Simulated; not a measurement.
# A two-dimensional sheet of Mo₂C of the M2X type: a line through an energy map

How does the energy of a two-dimensional sheet of Mo₂C of the M2X type (3 atoms in the cell) vary with thickness: height of Mo1 above Mo2, all heights scaled alike, at lattice constant a of the sheet (both vectors scaled alike) = 3.038 Å?

Program: an electronic-structure code. Level of theory: DFT PBE+D3(BJ), scalar-relativistic, plane waves, PAW. These are calculated values, not measurements.

20 further runs of the same task are left out: 20 set aside as unsound or not needed.

### 1 The system as given

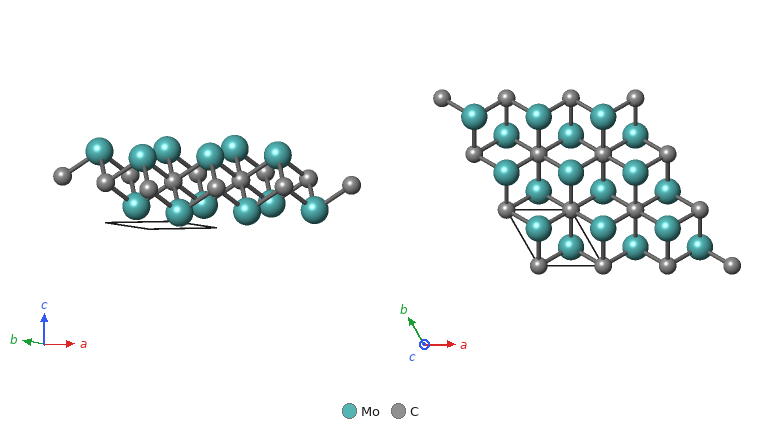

Start, viewed from the side (left, normal up) and from above (right); molybdenum teal, carbon grey; 3×3 surface cells (two deep in side views), with atoms on the cell's edges repeated; the outline under the slab is one cell, and the vacuum is left out.

As a file:

```xyz
3
Lattice="3.0380 0.0000 0.0000 -1.5190 2.6310 0.0000 0.0000 0.0000 30.0000" Properties=species:S:1:pos:R:3 pbc="T T T"
Mo    0.0000    1.7540   16.1860
Mo    1.5190    0.8770   13.8140
C     0.0000    0.0000   15.0000
```

This is the geometry of the first run shown, built on a cell relaxed beforehand with the same method.

### 2 The scan

Atoms count from 1 in the order of the input.

The lattice constant and the thickness of a sheet are varied, nothing relaxed.

- lattice constant a of the sheet (both vectors scaled alike): 7 values from 2.653 to 3.114 Å
- thickness: height of Mo1 above Mo2, all heights scaled alike: 7 values from 2.284 to 2.814 Å

Nothing else is relaxed. Points are written as (first, second).

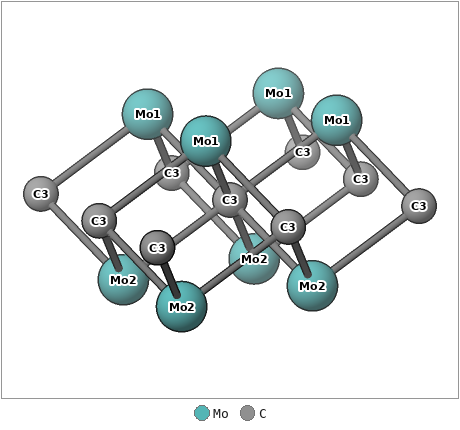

The geometry at (3.038 Å, 2.372 Å).

### 3 Point (3.038 Å, 2.372 Å)

The sheet is isolated along c: the input cuts the Coulomb interaction between periodic copies.

Contents of input.yaml:

```yaml
crystal:
  lattice:
    - [3.038, 0.0, 0.0]
    - [-1.519, 2.6309851767, 0.0]
    - [0.0, 0.0, 30.0]
  atoms:
    - { symbol: Mo, position: [0.3333333333, 0.6666666667, 0.5395333333] }
    - { symbol: Mo, position: [0.6666666667, 0.3333333333, 0.4604666667] }
    - { symbol: C, position: [0.0, 0.0, 0.5] }
  periodic: [true, true, false]
basis:
  ecutwfc: 420
kpoints:
  mp_grid: { grid: [18, 18, 1] }
hamiltonian:
  xc: pbe
  dispersion: d3bj
scf:
  occupations: { method: gaussian, width: 0.1 }
output:
  forces: true
  stress: true
  eigenvalues: true
```

Command:

```
$ dft run input.yaml --threads 1 --pin off --max-ram 3072MiB --backend cpu --events-out ev --progress --plain --runs-dir out
```

Output:

```text
Warning: RAYON_NUM_THREADS=1 ignored (pool sized by the plan → 1); use --threads N
Engine: dft, x86_64-unknown-linux-gnu
Pseudopotentials: kind: paw
Pseudopotential: Mo, paw, valence charge 14, recommended cutoff 420 eV (normal), Mo.paw
Pseudopotential: C, paw, valence charge 4, recommended cutoff 420 eV (normal), C.paw
Functional definition: PBE
  parameter kappa = 0.804
  parameter beta = 0.06672455060314922
  exchange = pbe_x(kappa = kappa, mu = beta*pi^2/3)
  correlation = pbe_c(beta = beta)
Crystal: 3 atoms, lattice volume = 239.788 Å³
Basis set: ecut = 420 eV, 4637 PW (Γ), exchange–correlation on 48×48×432 points (8 copies of the dense FFT grid, shifted against one another)
Bands: 20, of which v1, the nominal top of the filled ones, is band 16 counted from 1 (15 counted from 0)
Symmetry: 12 space group operations
Space group: P-3m1 (ITA 164), of the structure as read, at distance tolerance 6.2e-5 Å
k-points: 37 of 324
Non-local potential: Mo, projectors of the file, l = 0: 3, l = 1: 2, l = 2: 2, l = 3: 1
Non-local potential: C, projectors of the file, l = 0: 2, l = 1: 2, l = 2: 1
PAW form: soft (Blöchl's): semilocal exchange-correlation on the pseudo side does not see the compensation charge
PAW one-centre angular grid: Mo, 590 points (default); XC on 64 Gauss nodes
PAW one-centre angular grid: C, 110 points (default); XC on 64 Gauss nodes
Initial density: superposition of atomic densities (neutral atoms: chi_scale 0, normalization atom), corrected by the library's trained network
Initial wavefunctions: pseudopotential atomic-orbital guess
Functional: x = pbe(κ = 0.804, μ = 0.2195149727645171), c = pbe(β = 0.06672455060314922)
SCF iter   1: F=—  HF=-10161.310770 eV  |F-HF|=—  |Δ(HF+E_count)|=         —  Δρ=3.15e-3  dr2=1.56e-2  ethr=1.77e-3  ⟨swp⟩=11.2  Hψ=5694  notcnv=0
preconditioner: auto → LDOS  [metal: Δε(μ)=0.022 eV  Ē_g=5.481 eV  σ=0.100 eV  W_gap=0.12  n_scr=18 (ndim 8)  ℏωp=9.6 eV  f_vac=0.765  D(μ)=3.03/eV (n_scr^D=14)  β→1.0]
SCF iter   2: F=—  HF=-10161.316425 eV  |F-HF|=—  |Δ(HF+E_count)|=   5.65e-3  Δρ=1.19e-3  dr2=4.03e-3  ethr=4.87e-5  ⟨swp⟩=3.8  Hψ=2137  notcnv=0
SCF iter   3: F=—  HF=-10161.315705 eV  |F-HF|=—  |Δ(HF+E_count)|=   7.20e-4  Δρ=3.39e-4  dr2=3.97e-4  ethr=1.26e-5  ⟨swp⟩=3.3  Hψ=1411  notcnv=0
SCF iter   4: F=—  HF=-10161.315711 eV  |F-HF|=—  |Δ(HF+E_count)|=   6.49e-6  Δρ=9.90e-5  dr2=2.11e-5  ethr=1.24e-6  ⟨swp⟩=3.3  Hψ=1465  notcnv=0
SCF iter   5: F=—  HF=-10161.315861 eV  |F-HF|=—  |Δ(HF+E_count)|=   1.49e-4  Δρ=3.84e-5  dr2=7.40e-6  ethr=6.59e-8  ⟨swp⟩=3.8  Hψ=1814  notcnv=0
SCF iter   6: F=—  HF=-10161.315862 eV  |F-HF|=—  |Δ(HF+E_count)|=   9.11e-7  Δρ=8.93e-6  dr2=1.46e-7  ethr=2.31e-8  ⟨swp⟩=3.6  Hψ=1629  notcnv=0
SCF iter   7: F=-10161.315862 eV  HF=-10161.315862 eV  |F-HF|=4.54e-8  |Δ(HF+E_count)|=   8.50e-8  Δρ=2.33e-6  dr2=9.95e-9  ethr=3.13e-10  ⟨swp⟩=12.7  Hψ=4953  notcnv=0
SCF 1 converged in 7 iterations: F = -10161.315862 eV  dr2 = 9.95e-9
SCF converged after 7 iterations
Free energy (F): -10161.315862 eV
Harris-Foulkes:  -10161.315862 eV  (|F-HF|=4.54e-8)
Internal energy: -10161.300067 eV  (E = F + TS)
E sigma→0 (E₀):  -10161.307964 eV
Entropy (-TS):   -0.015795 eV (-5.265 meV/atom)
Fermi energy:    -4.830284 eV
--- Per-component energies (eV) ---
  E_band       = -892.662696
  E_kinetic    = 965.344443
  E_local      = -72754.274796  (includes V_loc(G=0)·N_el)
  E_nonlocal   = 312.551100
  E_hartree    = 35695.213963
  E_xc         = -411.879796
  E_vxc        = -513.315555  (∫ρ·V_xc dr)
  E_paw        = -6501.013159  (= ΣΔE_a)
  E_vpaw       = -293.407783  (= ΣTr[D̂ρ^β])
  E_aug_tail   = 0.000062  (compensation charges beyond the density's cutoff)
  E_ewald      = 32533.642666
  E_disp       = -0.884550  (pairwise vdW)
  E_smearing   = -0.015795  (= −TS)
  E_closure    = -0.000000  (closes the sum)
  Σ components = -10161.315862   (vs F -10161.315862, Δ=0.00e0)
--- Forces (eV/Å), atoms counted from 1 ---
  atom   1  Mo    -0.00000000    -0.00000000    -1.00722341
  atom   2  Mo     0.00000000     0.00000000     1.00722341
  atom   3  C      0.00000000     0.00000000     0.00000000
  max |Σ_I F_I| component: 1.89e-27 eV/Å
--- 2D stress c σ (N/m, compression-positive) ---
       -7.915547       0.000000       0.000000
       -0.000000      -7.915547      -0.000000
        0.000000       0.000000       0.000000
  P = ½ c Tr σ = -7.9155 N/m
--- Band table (eV; the first three rows and the last of 37) ---
  k-point 0: bands = ["-66.2399", "-66.1640", "-40.6739", "-40.1543", "-40.0059", "-40.0059", "-39.9462", "-39.9462", "-17.4016", "-11.7201", "-9.5222", "-9.5222", "-6.7646", "-6.0954", "-6.0954", "-5.4615", "-5.4511", "-4.6850", "-4.6850", "-3.6637"]
  k-point 1: bands = ["-66.2374", "-66.1626", "-40.6694", "-40.1577", "-40.0213", "-40.0120", "-39.9612", "-39.9482", "-17.3667", "-11.6401", "-9.6202", "-9.5047", "-6.7500", "-6.2487", "-6.0327", "-5.5149", "-5.3948", "-4.7194", "-4.6874", "-3.6038"]
  k-point 2: bands = ["-66.2302", "-66.1584", "-40.6566", "-40.1719", "-40.0610", "-40.0287", "-40.0039", "-39.9543", "-17.2688", "-11.4126", "-9.8731", "-9.4608", "-6.7712", "-6.5108", "-5.8533", "-5.7769", "-5.2724", "-4.7585", "-4.5712", "-3.4743"]
  k-point 36: bands = ["-66.1279", "-66.1279", "-40.4838", "-40.4825", "-40.4825", "-40.2888", "-40.1727", "-40.1727", "-16.4176", "-10.6805", "-10.6805", "-9.4201", "-6.5720", "-6.4311", "-6.4311", "-5.2220", "-3.7719", "-3.7719", "-2.2802", "-2.2802"]
```

Run time: 8.6 s. Hardware: 1 thread of Intel Xeon Platinum 8124M at 3.00GHz (Skylake/Cascade Lake), shared host; peak memory 0.54 GiB.

From the log: work function 4.83 eV.

### 4 Grid point (3.038 Å, 2.460 Å)

input.yaml, as its differences from that of step 3:

```diff
@@ -6,4 +6,4 @@
   atoms:
-    - { symbol: Mo, position: [0.3333333333, 0.6666666667, 0.5395333333] }
-    - { symbol: Mo, position: [0.6666666667, 0.3333333333, 0.4604666667] }
+    - { symbol: Mo, position: [0.3333333333, 0.6666666667, 0.541] }
+    - { symbol: Mo, position: [0.6666666667, 0.3333333333, 0.459] }
     - { symbol: C, position: [0.0, 0.0, 0.5] }
```

Command:

```
$ dft run input.yaml --threads 1 --pin off --max-ram 3072MiB --backend cpu --events-out ev --progress --plain --runs-dir out
```

Output:

```text
[... 32 lines left out ...]
SCF 1 converged in 7 iterations: F = -10161.201837 eV  dr2 = 1.60e-8
SCF converged after 7 iterations
Free energy (F): -10161.201837 eV
Harris-Foulkes:  -10161.201837 eV  (|F-HF|=3.36e-8)
Internal energy: -10161.189149 eV  (E = F + TS)
E sigma→0 (E₀):  -10161.195493 eV
Entropy (-TS):   -0.012688 eV (-4.229 meV/atom)
Fermi energy:    -4.882227 eV
--- Per-component energies (eV) ---
  E_band       = -891.546485
  E_kinetic    = 962.398768
  E_local      = -72269.724858  (includes V_loc(G=0)·N_el)
  E_nonlocal   = 312.255941
  E_hartree    = 35454.302380
  E_xc         = -410.903254
  E_vxc        = -512.004121  (∫ρ·V_xc dr)
  E_paw        = -6500.757396  (= ΣΔE_a)
  E_vpaw       = -293.060506  (= ΣTr[D̂ρ^β])
  E_aug_tail   = 0.000072  (compensation charges beyond the density's cutoff)
  E_ewald      = 32292.116344
  E_disp       = -0.877144  (pairwise vdW)
  E_smearing   = -0.012688  (= −TS)
  E_closure    = -0.000000  (closes the sum)
  Σ components = -10161.201837   (vs F -10161.201837, Δ=0.00e0)
--- Forces (eV/Å), atoms counted from 1 ---
  atom   1  Mo    -0.00000000    -0.00000000    -1.56665877
  atom   2  Mo    -0.00000000     0.00000000     1.56665877
  atom   3  C      0.00000000     0.00000000     0.00000000
  max |Σ_I F_I| component: 2.78e-17 eV/Å
--- 2D stress c σ (N/m, compression-positive) ---
      -11.128792       0.000000       0.000000
       -0.000000     -11.128792      -0.000000
        0.000000       0.000000       0.000000
  P = ½ c Tr σ = -11.1288 N/m
--- Band table (eV; the first three rows and the last of 37) ---
  k-point 0: bands = ["-66.2605", "-66.2041", "-40.6500", "-40.2206", "-40.0120", "-40.0120", "-39.9685", "-39.9685", "-17.3474", "-11.5590", "-9.1810", "-9.1810", "-7.0038", "-5.9790", "-5.9790", "-5.4450", "-5.4363", "-4.6513", "-4.6513", "-3.8038"]
  k-point 1: bands = ["-66.2582", "-66.2025", "-40.6456", "-40.2217", "-40.0286", "-40.0176", "-39.9837", "-39.9708", "-17.3121", "-11.4799", "-9.2882", "-9.1656", "-6.9783", "-6.1256", "-5.9128", "-5.5176", "-5.3835", "-4.6959", "-4.6575", "-3.7401"]
  k-point 2: bands = ["-66.2515", "-66.1980", "-40.6332", "-40.2268", "-40.0745", "-40.0329", "-40.0272", "-39.9778", "-17.2123", "-11.2557", "-9.5657", "-9.1285", "-6.9328", "-6.4157", "-5.7915", "-5.7224", "-5.2789", "-4.7546", "-4.5594", "-3.6092"]
  k-point 36: bands = ["-66.1593", "-66.1593", "-40.4651", "-40.4650", "-40.4650", "-40.3154", "-40.2217", "-40.2217", "-16.2608", "-10.5945", "-10.5945", "-9.3874", "-6.4587", "-6.3360", "-6.3360", "-5.3504", "-3.7814", "-3.7814", "-2.3938", "-2.3938"]
```

Run time: 8.8 s. Hardware: 1 thread of Intel Xeon Platinum 8124M at 3.00GHz (Skylake/Cascade Lake), shared host; peak memory 0.54 GiB.

Read from this run: work function 4.88 eV.

### 5 Grid point (3.038 Å, 2.549 Å)

input.yaml, as its differences from that of step 4:

```diff
@@ -6,4 +6,4 @@
   atoms:
-    - { symbol: Mo, position: [0.3333333333, 0.6666666667, 0.541] }
-    - { symbol: Mo, position: [0.6666666667, 0.3333333333, 0.459] }
+    - { symbol: Mo, position: [0.3333333333, 0.6666666667, 0.5424833333] }
+    - { symbol: Mo, position: [0.6666666667, 0.3333333333, 0.4575166667] }
     - { symbol: C, position: [0.0, 0.0, 0.5] }
```

Command:

```
$ dft run input.yaml --threads 1 --pin off --max-ram 3072MiB --backend cpu --events-out ev --progress --plain --runs-dir out
```

Output:

```text
Warning: RAYON_NUM_THREADS=1 ignored (pool sized by the plan → 1); use --threads N
[... 9 set-up lines as earlier in the session ...]
Crystal: 3 atoms, lattice volume = 239.788 Å³
Basis set: ecut = 420 eV, 4637 PW (Γ), exchange–correlation on 48×48×432 points (8 copies of the dense FFT grid, shifted against one another)
Bands: 20, of which v1, the nominal top of the filled ones, is band 16 counted from 1 (15 counted from 0)
[... 2 set-up lines as earlier in the session ...]
k-points: 37 of 324
[... 8 set-up lines as earlier in the session ...]
SCF iter   1: F=—  HF=-10161.039946 eV  |F-HF|=—  |Δ(HF+E_count)|=         —  Δρ=3.66e-3  dr2=2.10e-2  ethr=1.77e-3  ⟨swp⟩=10.7  Hψ=5589  notcnv=0
preconditioner: auto → LDOS  [metal: Δε(μ)=0.021 eV  Ē_g=5.211 eV  σ=0.100 eV  W_gap=0.11  n_scr=18 (ndim 8)  ℏωp=9.6 eV  f_vac=0.757  D(μ)=2.33/eV (n_scr^D=12)  β→1.0]
SCF iter   2: F=—  HF=-10161.043503 eV  |F-HF|=—  |Δ(HF+E_count)|=   3.56e-3  Δρ=1.01e-3  dr2=3.58e-3  ethr=6.55e-5  ⟨swp⟩=3.4  Hψ=1911  notcnv=0  defer=2
SCF iter   3: F=—  HF=-10161.043467 eV  |F-HF|=—  |Δ(HF+E_count)|=   3.57e-5  Δρ=4.30e-4  dr2=1.09e-3  ethr=1.12e-5  ⟨swp⟩=3.4  Hψ=1617  notcnv=0  defer=2
SCF iter   4: F=—  HF=-10161.043320 eV  |F-HF|=—  |Δ(HF+E_count)|=   1.47e-4  Δρ=1.95e-4  dr2=1.21e-4  ethr=3.39e-6  ⟨swp⟩=3.1  Hψ=1390  notcnv=0  defer=2
SCF iter   5: F=—  HF=-10161.043304 eV  |F-HF|=—  |Δ(HF+E_count)|=   1.56e-5  Δρ=3.65e-5  dr2=1.31e-5  ethr=3.79e-7  ⟨swp⟩=3.5  Hψ=1482  notcnv=0  defer=2
SCF iter   6: F=—  HF=-10161.043444 eV  |F-HF|=—  |Δ(HF+E_count)|=   1.40e-4  Δρ=1.00e-5  dr2=3.39e-7  ethr=4.09e-8  ⟨swp⟩=3.3  Hψ=1506  notcnv=0  defer=2
SCF iter   7: F=-10161.043444 eV  HF=-10161.043444 eV  |F-HF|=8.57e-9  |Δ(HF+E_count)|=   3.62e-8  Δρ=2.94e-6  dr2=4.69e-8  ethr=3.13e-10  ⟨swp⟩=13.4  Hψ=5226  notcnv=0
SCF 1 converged in 7 iterations: F = -10161.043444 eV  dr2 = 4.69e-8
SCF converged after 7 iterations
Free energy (F): -10161.043444 eV
Harris-Foulkes:  -10161.043444 eV  (|F-HF|=8.57e-9)
Internal energy: -10161.031956 eV  (E = F + TS)
E sigma→0 (E₀):  -10161.037700 eV
Entropy (-TS):   -0.011488 eV (-3.829 meV/atom)
Fermi energy:    -4.919832 eV
--- Per-component energies (eV) ---
  E_band       = -889.235585
  E_kinetic    = 959.742778
  E_local      = -71779.041901  (includes V_loc(G=0)·N_el)
  E_nonlocal   = 312.053114
  E_hartree    = 35210.798861
  E_xc         = -409.988737
  E_vxc        = -510.774717  (∫ρ·V_xc dr)
  E_paw        = -6500.544830  (= ΣΔE_a)
  E_vpaw       = -292.774730  (= ΣTr[D̂ρ^β])
  E_aug_tail   = 0.000087  (compensation charges beyond the density's cutoff)
  E_ewald      = 32046.818091
  E_disp       = -0.869420  (pairwise vdW)
  E_smearing   = -0.011488  (= −TS)
  E_closure    = 0.000000  (closes the sum)
  Σ components = -10161.043444   (vs F -10161.043444, Δ=0.00e0)
--- Forces (eV/Å), atoms counted from 1 ---
  atom   1  Mo     0.00000000    -0.00000000    -1.96418075
  atom   2  Mo     0.00000000     0.00000000     1.96418075
  atom   3  C      0.00000000    -0.00000000     0.00000000
  max |Σ_I F_I| component: 2.22e-16 eV/Å
--- 2D stress c σ (N/m, compression-positive) ---
      -14.205906       0.000000       0.000000
        0.000000     -14.205906       0.000000
        0.000000       0.000000       0.000000
  P = ½ c Tr σ = -14.2059 N/m
--- Band table (eV; the first three rows and the last of 37) ---
  k-point 0: bands = ["-66.2436", "-66.2020", "-40.5959", "-40.2443", "-39.9812", "-39.9812", "-39.9497", "-39.9497", "-17.2416", "-11.3679", "-8.8069", "-8.8069", "-7.1771", "-5.8509", "-5.8509", "-5.4139", "-5.4034", "-4.5620", "-4.5620", "-3.8874"]
  k-point 1: bands = ["-66.2414", "-66.2003", "-40.5918", "-40.2445", "-39.9979", "-39.9863", "-39.9650", "-39.9522", "-17.2057", "-11.2896", "-8.9226", "-8.7929", "-7.1422", "-5.9900", "-5.7820", "-5.4932", "-5.3548", "-4.6186", "-4.5908", "-3.8182"]
  k-point 2: bands = ["-66.2351", "-66.1956", "-40.5799", "-40.2455", "-40.0452", "-40.0090", "-40.0006", "-39.9600", "-17.1038", "-11.0678", "-9.2225", "-8.7606", "-7.0617", "-6.2793", "-5.7663", "-5.5821", "-5.2680", "-4.6972", "-4.5273", "-3.6860"]
  k-point 36: bands = ["-66.1509", "-66.1509", "-40.4167", "-40.4167", "-40.4133", "-40.2991", "-40.2271", "-40.2271", "-16.0499", "-10.4460", "-10.4460", "-9.3082", "-6.3287", "-6.2235", "-6.2235", "-5.4273", "-3.7824", "-3.7824", "-2.4538", "-2.4538"]
```

Run time: 9.4 s. Hardware: 1 thread of Intel Xeon Platinum 8124M at 3.00GHz (Skylake/Cascade Lake), shared host; peak memory 0.54 GiB.

This gives work function 4.92 eV.

(Continued in part 2 of 2.)
